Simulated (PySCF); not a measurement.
System: C₄H₆S, SMILES C#CSCC.

Vertical TDDFT excitations, ωB97X-D/def2-SVPD (IEF-PCM chloroform) in PySCF 2.14.0, at a PBE0-D3(BJ)/def2-SVP geometry (no frequency check).

**Where does it absorb, and how strongly?**

The lowest singlet lies at 4.77 eV (260 nm, f = 0.000); the brightest of the first 6 is S2 at 6.06 eV (205 nm), f = 0.024, mixed, the largest part being HOMO → LUMO+2 (37 %). No singlet lies below 3.1 eV (beyond 400 nm), so at this level no vertical transition falls in the visible.


```csv
state,E (eV),λ (nm),f,main character
S1,4.77,260,0.000,HOMO → LUMO (92 %)
S2,6.06,205,0.024,HOMO → LUMO+2 (37 %)
S3,6.37,195,0.005,HOMO → LUMO+1 (82 %)
S4,6.57,189,0.000,HOMO → LUMO+4 (43 %)
S5,6.98,178,0.002,HOMO−1 → LUMO+2 (55 %)
S6,7.14,174,0.019,HOMO → LUMO+3 (70 %)
```

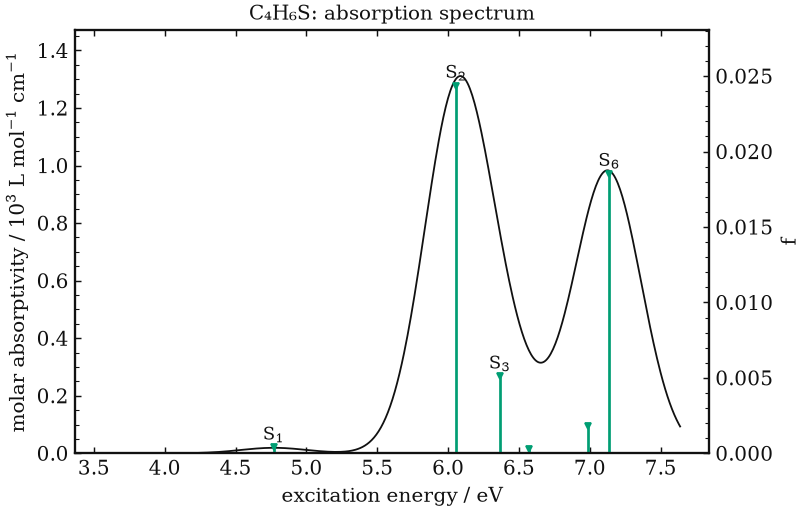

Only the first 6 singlet excitations are included; each is broadened by a Gaussian of 1/e half-width 0.33 eV. Sticks give oscillator strengths (right axis).

Known limits of this run: one conformer of a flexible molecule; core orbitals are frozen in the response.

The TDDFT wB97X-D/def2-SVPD run behind this (11 atoms in its input) took 11 s of wall time on one thread of Arm Neoverse V2, with a peak memory of 0.77 GiB. The host was shared, so the time is rough.
